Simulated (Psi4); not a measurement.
**C3H4N2 (imidazole) at revPBE/def2-SVP**

Aim: the vertical singlet–triplet gap of C3H4N2 (imidazole) at revPBE/def2-SVP, from 2 runs. 

Program for the calculation: Psi4 1.11.

**1. The system as given**

C3H4N2 has 9 atoms, charge 0, and is taken as a singlet. SMILES: `c1c[nH]cn1`. The coordinates come from a PBE0-D4/def2-TZVP relaxation.

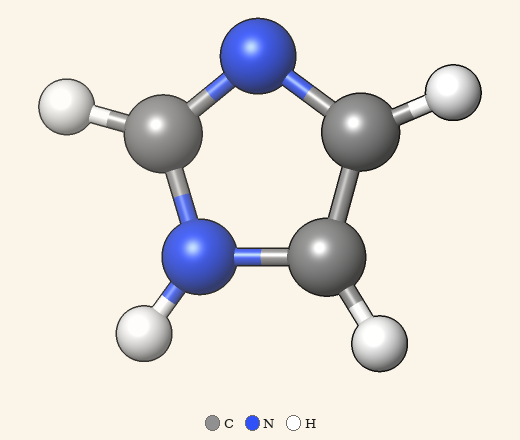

The structure, seen from a chosen angle (carbon grey, nitrogen blue, hydrogen white).

**2. Energy and gradient at revPBE/def2-SVP**

Contents of job.py:

```python
import psi4

psi4.set_memory('2200 MB')
psi4.set_num_threads(1)
psi4.set_output_file('psi4.out', False)

m = psi4.geometry("""
0 1
C      0.001410     1.139060    -0.466270
C      0.708380    -0.004470    -0.704160
N      0.203350    -0.924240     0.174540
C     -0.767960    -0.307830     0.891010
N     -0.915140     0.938890     0.528890
H      0.102920     2.094350    -0.957320
H      1.499340    -0.241150    -1.395890
H      0.499250    -1.879370     0.269450
H     -1.331530    -0.815240     1.659740
symmetry c1
""")

psi4.set_options({
    'reference': 'rks',
    'puream': True,
    'e_convergence': 1e-09,
    'd_convergence': 1e-08,
    'scf_type': 'pk',
    'dft_radial_points': 99,
    'dft_spherical_points': 590,
})

e_tot, wfn = psi4.gradient('revpbe/def2-SVP', molecule=m, return_wfn=True)
psi4.oeprop(wfn, 'LOWDIN_CHARGES', 'WIBERG_LOWDIN_INDICES', 'MULLIKEN_CHARGES')
print('gradient / Eh bohr^-1')
print(e_tot.np.round(6))
print(f'energy = {wfn.energy():.10f} Eh')
for k, v in sorted(psi4.core.scalar_variables().items()):
    print(f'{k:45s} {v:18.10f}')
```

Started as:

```
python job.py
```

psi4.out:

```text
[...]
  Running in c1 symmetry.
[...]
  Nuclear repulsion =  164.120452134819942
[...]
  Multiplicity = 1
[...]
  Nalpha       = 18
  Nbeta        = 18
[...]
    Number of basis functions: 90
[...]
   @RKS iter   1:  -225.64376958444933    2.85160e-01   8.80906e-03 ADIIS/DIIS
[...]
   @RKS iter  13:  -225.99740882389671   -5.96856e-13   1.79654e-09 DIIS
[...]
  @RKS Final Energy:  -225.99740882389671
   => Energetics <=
    Nuclear Repulsion Energy =            164.1204521348199421
    One-Electron Energy =                -629.5193256104737429
    Two-Electron Energy =                 270.9435416775335170
    DFT Exchange-Correlation Energy =     -31.5420770257764644
    Empirical Dispersion Energy =           0.0000000000000000
    VV10 Nonlocal Energy =                  0.0000000000000000
    Total Energy =                       -225.9974088238967056
[...]
 Multipole Moments:
 ------------------------------------------------------------------------------------
     Multipole            Electronic (a.u.)      Nuclear  (a.u.)        Total (a.u.)
 ------------------------------------------------------------------------------------
 L = 1.  Multiply by 2.5417464519 to convert [e a0] to [Debye]
 Dipole X            :         -0.5770718            1.2681028            0.6910310
 Dipole Y            :          0.0466132           -1.2994176           -1.2528044
 Dipole Z            :          0.5561403           -0.7335674           -0.1774271
 Magnitude           :                                                    1.4417084
[...]
  -Total Gradient:
     Atom            X                  Y                   Z
    ------   -----------------  -----------------  -----------------
       1        0.005129864702    -0.011608986369    -0.000375482857
       2       -0.010010129428     0.006509903258     0.007320851020
       3       -0.004521122025     0.008691733208     0.000958661922
       4        0.005614307121     0.005360724269    -0.007783217314
       5        0.012744097406    -0.020864742496    -0.004184850323
       6       -0.001464294196    -0.012016664473     0.006363275434
       7       -0.009711718485     0.003202330244     0.008371405459
       8       -0.004691935139     0.013904016847    -0.000998147097
       9        0.006910071695     0.006821418143    -0.009671531788
[...]
  Mulliken Charges: (a.u.)
   Center  Symbol    Alpha    Beta     Spin     Total
       1     C     2.99409  2.99409  0.00000  0.01181
       2     C     2.98257  2.98257  0.00000  0.03487
       3     N     3.53566  3.53566  0.00000 -0.07132
       4     C     2.94934  2.94934  0.00000  0.10133
       5     N     3.58769  3.58769  0.00000 -0.17538
       6     H     0.50507  0.50507  0.00000 -0.01013
       7     H     0.50325  0.50325  0.00000 -0.00650
       8     H     0.44307  0.44307  0.00000  0.11386
       9     H     0.49926  0.49926  0.00000  0.00148
   Total alpha = 18.00000, Total beta = 18.00000, Total charge =  0.00000
[...]
```

The script printed:

```text
gradient / Eh bohr^-1
[[ 0.00513  -0.011609 -0.000375]
 [-0.01001   0.00651   0.007321]
 [-0.004521  0.008692  0.000959]
 [ 0.005614  0.005361 -0.007783]
 [ 0.012744 -0.020865 -0.004185]
 [-0.001464 -0.012017  0.006363]
 [-0.009712  0.003202  0.008371]
 [-0.004692  0.013904 -0.000998]
 [ 0.00691   0.006821 -0.009672]]
energy = -225.9974088239 Eh
CURRENT ENERGY                                   -225.9974088239
CURRENT REFERENCE ENERGY                         -225.9974088239
DD SOLVATION ENERGY                                 0.0000000000
DFT FUNCTIONAL TOTAL ENERGY                      -225.9974088239
DFT TOTAL ENERGY                                 -225.9974088239
DFT VV10 ENERGY                                     0.0000000000
DFT XC ENERGY                                     -31.5420770258
GRID ELECTRONS ALPHA                               18.0000000138
GRID ELECTRONS BETA                                18.0000000138
GRID ELECTRONS TOTAL                               36.0000000276
NUCLEAR REPULSION ENERGY                          164.1204521348
ONE-ELECTRON ENERGY                              -629.5193256105
PCM POLARIZATION ENERGY                             0.0000000000
PE ENERGY                                           0.0000000000
SCF ITERATION ENERGY                             -225.9974088239
SCF ITERATIONS                                     13.0000000000
SCF TOTAL ENERGY                                 -225.9974088239
TWO-ELECTRON ENERGY                               270.9435416775
XC GRID RADIAL POINTS                              99.0000000000
XC GRID SPHERICAL POINTS                          590.0000000000
XC GRID TOTAL POINTS                           492021.0000000000
```

It took 20 s on 1 thread of Intel Xeon 6975P-C (Granite Rapids), shared host; peak memory 0.93 GiB.

**3. The triplet: a single-point energy at U-revPBE/def2-SVP**

Contents of c3h4n2.json:

```json
{
 "schema_name": "qcschema_input",
 "schema_version": 1,
 "molecule": {
  "schema_name": "qcschema_molecule",
  "schema_version": 2,
  "symbols": ["C", "C", "N", "C", "N", "H", "H", "H", "H"],
  "geometry": [0.00266451, 2.15251144, -0.8811226, 1.33864419, -0.00844708, -1.33066955, 0.38427581, -1.74656047, 0.3298328, -1.45123407, -0.58171439, 1.68376487, -1.72936397, 1.77424496, 0.99945725, 0.19449061, 3.95774791, -1.80907261, 2.83334197, -0.45570745, -2.6378498, 0.94344577, -3.55149459, 0.5091867, -2.51622703, -1.54058033, 3.13645404],
  "molecular_charge": 0,
  "molecular_multiplicity": 3,
  "fix_symmetry": "c1",
  "fix_com": true,
  "fix_orientation": true
 },
 "driver": "energy",
 "model": {
  "method": "revpbe",
  "basis": "def2-SVP"
 },
 "keywords": {
  "reference": "uks",
  "puream": true,
  "e_convergence": 1e-09,
  "d_convergence": 1e-08,
  "scf_type": "pk",
  "dft_radial_points": 99,
  "dft_spherical_points": 590,
  "maxiter": 100,
  "scf_properties": ["QUADRUPOLE", "MAYER_INDICES", "MULLIKEN_CHARGES"]
 }
}
```

Started as:

```
psi4 --qcschema c3h4n2.json -n 1 --memory 2200MB
```

stdout:

```text
[...]
  Running in c1 symmetry.
[...]
  Nuclear repulsion =  164.120452259166228
[...]
  Multiplicity = 3
[...]
  Nalpha       = 19
  Nbeta        = 17
[...]
    Number of basis functions: 90
[...]
   @UKS iter   1:  -225.47350919255521    4.55421e-01   8.83918e-03 DIIS/ADIIS
[...]
   @UKS iter  17:  -225.82191955909929   -1.02318e-12   1.97341e-09 DIIS
[...]
   @S^2 Observed:                2.014016727E+00
[...]
  @UKS Final Energy:  -225.82191955909929
   => Energetics <=
    Nuclear Repulsion Energy =            164.1204522591662283
    One-Electron Energy =                -629.3168287717401199
    Two-Electron Energy =                 270.9750954514022396
    DFT Exchange-Correlation Energy =     -31.6006384979275907
    Empirical Dispersion Energy =           0.0000000000000000
    VV10 Nonlocal Energy =                  0.0000000000000000
    Total Energy =                       -225.8219195590992854
  UHF NO Occupations:
  HONO-2 :   17  A 1.9952707
  HONO-1 :   18  A 1.0000000
[...]
 Multipole Moments:
 ------------------------------------------------------------------------------------
     Multipole            Electronic (a.u.)      Nuclear  (a.u.)        Total (a.u.)
 ------------------------------------------------------------------------------------
 L = 1.  Multiply by 2.5417464519 to convert [e a0] to [Debye]
 Dipole X            :          9.2537798           -8.6201180            0.6336618
 Dipole Y            :         -8.9166548            7.9778568           -0.9387980
 Dipole Z            :         -5.5839888            5.3355850           -0.2484038
 Magnitude           :                                                    1.1595574
 L = 2.  Multiply by 1.3450342976 to convert [e a0^2] to [Debye ang]
 Quadrupole XX       :        -83.3816492           60.6440493          -22.7375998
 Quadrupole XY       :         22.4440462          -21.1401677            1.3038785
[...]
  Mulliken Charges: (a.u.)
   Center  Symbol    Alpha    Beta     Spin     Total
       1     C     3.22129  2.72812  0.49317  0.05059
       2     C     3.39934  2.56465  0.83469  0.03601
       3     N     3.67834  3.46149  0.21685 -0.13982
       4     C     3.27809  2.59977  0.67832  0.12214
       5     N     3.53566  3.63826 -0.10260 -0.17392
       6     H     0.48299  0.51228 -0.02928  0.00473
       7     H     0.48116  0.52372 -0.04256 -0.00487
       8     H     0.44354  0.45433 -0.01079  0.10212
       9     H     0.47960  0.51739 -0.03780  0.00301
   Total alpha = 19.00000, Total beta = 17.00000, Total charge =  0.00000
[...]
```

The result, in JSON:

```text
{
 "driver": "energy",
 "model": {
  "method": "revpbe",
  "basis": "def2-SVP"
 },
 "success": true,
 "return_result": -225.82191955909929,
 "properties": {
  "calcinfo_nbasis": 90,
  "calcinfo_nmo": 90,
  "calcinfo_nalpha": 19,
  "calcinfo_nbeta": 17,
  "calcinfo_natom": 9,
  "nuclear_repulsion_energy": 164.12045225916623,
  "return_energy": -225.82191955909929,
  "scf_one_electron_energy": -629.3168287717401,
  "scf_two_electron_energy": 270.97509545140224,
  "scf_xc_energy": -31.60063849792759,
  "scf_dipole_moment": [0.6336617744559412, -0.9387979754574465, -0.2484038199090124],
  "scf_total_energy": -225.82191955909929,
  "scf_iterations": 17
 }
}
```

Wall time 29 s (1 thread of Intel Xeon 6975P-C (Granite Rapids), shared host); peak memory 0.94 GiB.

**4. What came out**

Level: revPBE/def2-SVP.

```
                                        quantity          value
                           singlet: total energy  -225.99741 Eh
                          singlet: dipole moment         3.66 D
                            singlet: HOMO energy       -5.49 eV
                            singlet: LUMO energy       -0.01 eV
                          singlet: HOMO–LUMO gap        5.48 eV
               singlet: largest force on an atom     1.275 eV/Å
                           triplet: total energy  -225.82192 Eh
                          triplet: dipole moment         2.95 D
     triplet: HOMO energy (highest over α and β)       -0.69 eV
                                   triplet: ⟨S²⟩          2.014
vertical energy of the triplet above the singlet       4.775 eV
```

What this shows: At this shape the triplet lies 4.78 eV (461 kJ/mol) above the singlet. The largest force (singlet) is 1.28 eV/Å: the shape isn't a stationary point for this species at this level. Mulliken charges (triplet) run from -0.17 on N5 to +0.12 on C4; they depend strongly on the basis.
